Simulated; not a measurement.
# Ca2Si (model cell, started as cuprite): from the cell to its phonons

Wanted: vibrations and spectra of Ca2Si (model cell, started as cuprite); the cell is already relaxed.

Program: an electronic-structure code. Level of theory: DFT PBEsol, scalar-relativistic, plane waves, PAW. Results are calculated unless marked as measured.

The structure was built from a prototype and need not be the compound's stable phase.

**1. The structure**

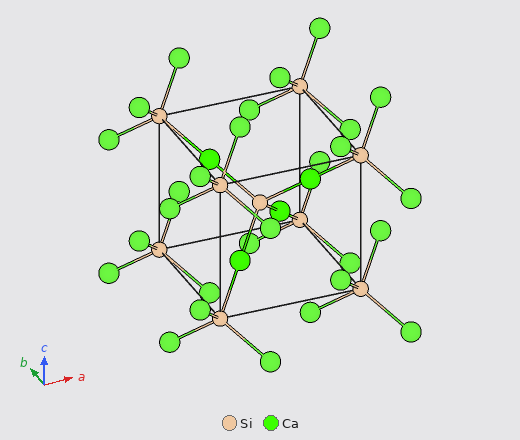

Start, viewed from a free direction; silicon light orange, calcium green. Some periodic images of atoms are drawn too.

**2. Linear response at the zone centre**

The cell comes from relaxations at this level that are not shown. The zone centre is the only wavevector solved here; it holds the modes that light can see, as far as symmetry allows. No field response is asked, since the mesh shows no gap.

Contents of input.yaml:

```yaml
crystal:
  lattice:
    - [6.3617785281, 0.0, 0.0]
    - [0.0, 6.3617785281, 0.0]
    - [0.0, 0.0, 6.3617785281]
  atoms:
    - { symbol: Si, position: [0.0, 0.0, 0.0] }
    - { symbol: Si, position: [0.5, 0.5, 0.5] }
    - { symbol: Ca, position: [0.25, 0.25, 0.25] }
    - { symbol: Ca, position: [0.75, 0.75, 0.25] }
    - { symbol: Ca, position: [0.75, 0.25, 0.75] }
    - { symbol: Ca, position: [0.25, 0.75, 0.75] }
kpoints:
  mp_grid: { grid: [6, 6, 6] }
hamiltonian:
  xc: pbesol
scf:
  occupations: { method: methfessel_paxton, width: 0.15 }
output:
  eigenvalues: true
phonons:
  method: dfpt
```

On the command line:

```console
$ dft run input.yaml --threads 8 --pin off --max-ram 14336MiB --backend cpu --events-out ev --progress --plain --runs-dir out
```

Numbers of over 12 decimals in the logs are rounded to 6 here.

The log of the run:

```text
Engine: dft, aarch64-unknown-linux-gnu
Pseudopotentials: kind: paw
Pseudopotential: Si, paw, valence charge 4, recommended cutoff 420 eV (normal), Si.paw
Pseudopotential: Ca, paw, valence charge 10, recommended cutoff 420 eV (normal), Ca.paw
Functional definition: PBEsol
  exchange = pbesol_x
  correlation = pbesol_c
Crystal: 6 atoms, lattice volume = 257.475 Å³
Basis set: ecut = 420 eV, 5041 PW (Γ), exchange–correlation on 96×96×96 points (8 copies of the dense FFT grid, shifted against one another)
Bands: 30, of which v1, the nominal top of the filled ones, is band 24 counted from 1 (23 counted from 0)
Symmetry: 48 space group operations
k-points: 68 of 216 (irreducible under 2 space group operations, time reversal used)
Non-local potential: Si, projectors of the file, l = 0: 2, l = 1: 2, l = 2: 2
Non-local potential: Ca, projectors of the file, l = 0: 3, l = 1: 2, l = 2: 2
PAW form: soft (Blöchl's): semilocal exchange-correlation on the pseudo side does not see the compensation charge
PAW frozen core: Si, regenerated for the run's functional, and the local potential with it (the file was generated under x = pbe(κ = 0.804, μ = 0.219515), c = pbe(β = 0.066725))
PAW frozen core: Ca, regenerated for the run's functional, and the local potential with it (the file was generated under x = pbe(κ = 0.804, μ = 0.219515), c = pbe(β = 0.066725))
PAW one-centre angular grid: Si, 110 points (default); XC on 64 Gauss nodes
PAW one-centre angular grid: Ca, 110 points (default); XC on 64 Gauss nodes
Initial density: superposition of atomic densities (neutral atoms: chi_scale 0, normalization atom), corrected by the library's trained network
Initial wavefunctions: pseudopotential atomic-orbital guess
Functional: x = pbesol(κ = 0.804, μ = 0.123457), c = pbesol(β = 0.046)
SCF iter   1: F=—  HF=-8416.162168 eV  |F-HF|=—  |Δ(HF+E_count)|=         —  Δρ=2.29e-3  dr2=8.62e-3  ethr=1.77e-3  ⟨swp⟩=10.5  Hψ=10877  notcnv=0
preconditioner: auto → Kerker (q_TF=auto, 2.062 Å⁻¹)  [metal: Δε(μ)=0.037 eV  Ē_g=3.588 eV  σ=0.150 eV  W_gap=0.21  n_scr=32 (ndim 8)  ℏωp=9.3 eV  f_vac=0.000  D(μ)=2.81/eV (n_scr^D=18)]
SCF iter   2: F=—  HF=-8416.163354 eV  |F-HF|=—  |Δ(HF+E_count)|=   1.19e-3  S|Δr|=    0.00e0  Δρ=1.16e-3  dr2=2.15e-3  ethr=1.80e-5  ⟨swp⟩=3.0  Hψ=4547  notcnv=0
SCF iter   3: F=—  HF=-8416.164439 eV  |F-HF|=—  |Δ(HF+E_count)|=   1.09e-3  S|Δr|=    0.00e0  Δρ=2.66e-4  dr2=2.06e-4  ethr=4.47e-6  ⟨swp⟩=2.1  Hψ=3680  notcnv=0
SCF iter   4: F=—  HF=-8416.164615 eV  |F-HF|=—  |Δ(HF+E_count)|=   1.76e-4  S|Δr|=    0.00e0  Δρ=7.74e-5  dr2=4.14e-5  ethr=4.28e-7  ⟨swp⟩=2.0  Hψ=2438  notcnv=0
SCF iter   5: F=—  HF=-8416.164619 eV  |F-HF|=—  |Δ(HF+E_count)|=   3.48e-6  S|Δr|=    0.00e0  Δρ=3.18e-5  dr2=6.51e-6  ethr=8.63e-8  ⟨swp⟩=2.1  Hψ=2282  notcnv=0
SCF iter   6: F=—  HF=-8416.164613 eV  |F-HF|=—  |Δ(HF+E_count)|=   5.09e-6  S|Δr|=    0.00e0  Δρ=9.02e-6  dr2=4.17e-7  ethr=1.36e-8  ⟨swp⟩=2.0  Hψ=2343  notcnv=0
SCF iter   7: F=—  HF=-8416.164541 eV  |F-HF|=—  |Δ(HF+E_count)|=   7.24e-5  S|Δr|=    0.00e0  Δρ=1.52e-6  dr2=8.83e-9  ethr=8.69e-10  ⟨swp⟩=2.0  Hψ=2553  notcnv=0
SCF iter   8: F=—  HF=-8416.164541 eV  |F-HF|=—  |Δ(HF+E_count)|=   1.48e-9  S|Δr|=    0.00e0  Δρ=2.54e-7  dr2=2.63e-10  ethr=1.84e-11  ⟨swp⟩=2.9  Hψ=3810  notcnv=0
SCF iter   9: F=—  HF=-8416.164541 eV  |F-HF|=—  |Δ(HF+E_count)|=  1.64e-11  S|Δr|=    0.00e0  Δρ=9.82e-8  dr2=6.29e-11  ethr=1.00e-12  ⟨swp⟩=1.4  Hψ=2487  notcnv=0
SCF iter  10: F=-8416.164541 eV  HF=-8416.164541 eV  |F-HF|=1.82e-12  |Δ(HF+E_count)|=  9.09e-12  S|Δr|=    0.00e0  Δρ=2.16e-8  dr2=2.35e-12  ethr=1.00e-12  ⟨swp⟩=7.4  Hψ=10225  notcnv=0
SCF 1 converged in 10 iterations: F = -8416.164541 eV  dr2 = 2.35e-12
  greatest PAW one-centre occupation: 0.996 electrons in one spin orbital (limit 2), on the Ca atom at site 4 (counted from 0), in its partial waves of l = 0
DFPT response loops at Γ: preconditioner auto → Kerker (q_TF=auto, 2.062 Å⁻¹) (partly filled bands, converged f_vac=0.000); β = 1.00, the filter's whole step (`scf.mixing.beta` (0.50) is not read by the response loops under this deck's `scf.mixing.preconditioner`; to damp them name `kerker` or `kerker_dos`, under which they read `scf.mixing.beta`, and type it under 1.00, their step now; both keys bind the ground state too); Broyden in place of MSR1
SCF converged after 10 iterations
Stability not checked: this state was not tested for a lower state beside it, because cold or Methfessel-Paxton smearing, or corrected tetrahedra, fill the levels in a way that the test cannot read (fill_not_monotonic; see scf.lower_state_search)
Free energy (F): -8416.164541 eV
Harris-Foulkes:  -8416.164541 eV  (|F-HF|=1.82e-12)
Internal energy: -8416.164893 eV  (E = F + TS)
E sigma→0 (E₀):  -8416.164629 eV
Entropy (-TS):   0.000352 eV (0.059 meV/atom)
Fermi energy:    3.439542 eV
--- Per-component energies (eV) ---
  E_band       = -755.788030
  E_kinetic    = 1180.914679
  E_local      = -3914.801198  (includes V_loc(G=0)·N_el)
  E_nonlocal   = 312.194511
  E_hartree    = 1347.258068
  E_xc         = -645.346047
  E_vxc        = -765.016907  (∫ρ·V_xc dr)
  E_paw        = -4344.382337  (= ΣΔE_a)
  E_vpaw       = -263.595265  (= ΣTr[D̂ρ^β])
  E_aug_tail   = -0.000009  (compensation charges beyond the density's cutoff)
  E_ewald      = -2352.540859
  E_core_change = 0.538299  (= ΣΔE_core)
  E_smearing   = 0.000352  (= −TS)
  E_closure    = 0.000000  (closes the sum)
  Σ components = -8416.164541   (vs F -8416.164541, Δ=0.00e0)
--- Band table (eV; the first three rows and the last of 68) ---
  k-point 0: bands = [... 20 lower, 1.6912, 2.2332, 3.6497, 3.6497, 3.6497, 4.0857, 4.0857, 4.4094, ... 2 higher]
  k-point 1: bands = [... 20 lower, 1.7801, 2.1566, 3.4089, 3.4089, 3.5772, 4.1000, 4.1173, 4.3792, ... 2 higher]
  k-point 2: bands = [... 20 lower, 2.0364, 2.0364, 2.9346, 2.9346, 3.6145, 4.0441, 4.1438, 4.3037, ... 2 higher]
  k-point 67: bands = [... 20 lower, 1.6227, 2.2407, 2.2407, 2.2407, 4.2076, 4.2076, 4.2076, 5.2986, ... 2 higher]
--- Phonons (Γ-DFPT): 2 representative perturbations + reference, on 68 of 216 k-points (Σ response iterations 6) ---
  k mesh reduced under 2 symmetry operations, with k and −k counted as one. Each operation leaves every solved perturbation unchanged. A smaller set is not used because it would not reduce the number of displacements times k-points to solve
  ASR residual: 2.239e-5 → 0.000e0 eV/Å²; symmetrization residual: 5.889e-6 eV/Å²
  ASR residual per site (eV/Å²): 2.24e-5 2.24e-5 8.44e-6 8.44e-6 8.44e-6 8.44e-6
  Γ frequencies (cm⁻¹): -126.28 -126.28 -126.28 0.00 0.00 0.00 48.09 48.09 48.09 83.46 83.46 228.62 228.62 228.62 235.19 317.92 317.92 317.92
  non-analytic LO–TO correction: not included (Born effective charges unavailable; polar crystals: no LO–TO splitting at Γ)
```

Elapsed: 25 s, on 8 threads of Arm Neoverse V2, shared host; peak memory 2.2 GiB.

Numbers from this step:

```
volume per atom                                         : 42.91 Å³
gap on the k-mesh                                       : 0 eV
sum-rule residual before enforcement                    : 2.24e-5 eV/Å²
point group                                             : m-3m
highest optical mode at the zone centre (no LO-TO term) : 317.9 cm⁻¹
lowest optical zone-centre mode                         : -126.3 cm⁻¹
```

Patterns of degenerate modes are one choice out of their space. Modes at Γ, with each element's share of the kinetic energy (negative means imaginary):

| mode | frequency (cm⁻¹) | symmetry | Si % | Ca % |
| --- | --- | --- | --- | --- |
| 1 | -126.3 | T1u | 31 | 69 |
| 2 | -126.3 | T1u | 31 | 69 |
| 3 | -126.3 | T1u | 31 | 69 |
| 4 | 0.0 | acoustic | 26 | 74 |
| 5 | 0.0 | acoustic | 26 | 74 |
| 6 | 0.0 | acoustic | 26 | 74 |
| 7 | 48.1 | T2u | 0 | 100 |
| 8 | 48.1 | T2u | 0 | 100 |
| 9 | 48.1 | T2u | 0 | 100 |
| 10 | 83.5 | Eu | 0 | 100 |
| 11 | 83.5 | Eu | 0 | 100 |
| 12 | 228.6 | T2g | 100 | 0 |
| 13 | 228.6 | T2g | 100 | 0 |
| 14 | 228.6 | T2g | 100 | 0 |
| 15 | 235.2 | A2u | 0 | 100 |
| 16 | 317.9 | T1u | 43 | 57 |
| 17 | 317.9 | T1u | 43 | 57 |
| 18 | 317.9 | T1u | 43 | 57 |

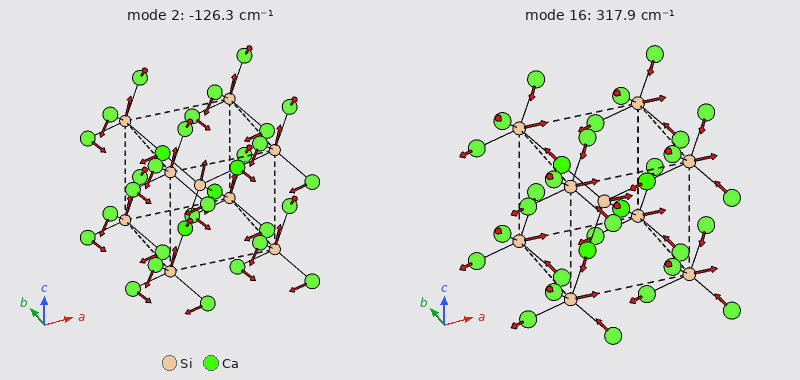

Displacement patterns of modes 2 and 16 at Γ; arrows are exaggerated. Some periodic images of atoms are drawn too.

Before it was imposed, the acoustic sum rule was missed by 2.2e-5 eV/Å². Small misses are needed for a sound result but don't prove that mesh and cutoff are converged. The lowest optical mode is imaginary, 126.3i cm⁻¹, so the energy falls along it.

**3. What came out**

```json
{
 "space group (within 0.01 Å)": "Pn-3m",
 "volume per atom": "42.9 Å³",
 "electronic character": "no gap on this mesh",
 "highest optical mode at the zone centre (no LO-TO term)": "318 cm⁻¹",
 "lowest optical zone-centre mode": "-126 cm⁻¹",
 "imaginary modes at Γ (the only wavevector solved)": "yes"
}
```

What this shows: A zone-centre mode is imaginary (126.3i cm⁻¹), so this structure is not a minimum of the energy. The optical modes at Γ span -126 to 318 cm⁻¹ (negative means imaginary). No dispersion was computed. With no gap, or one that is small against the smearing, the frequencies hang on the k mesh and the smearing, most of all near Kohn anomalies. The starting cell was built on a prototype and not taken from a measurement, so the phase need not exist. These are harmonic frequencies at zero temperature: anharmonic shifts, linewidths and thermal expansion are left out.

[Logs are printed without paths, hosts, clocks, repeated set-up lines and the standing remarks that a program may print on its own settings, such as how far it seeks lower states.]

[Hosts, paths, dates, database ids (printed as entryN), source tags and the programs' standing remarks are cut or masked in the printed files.]
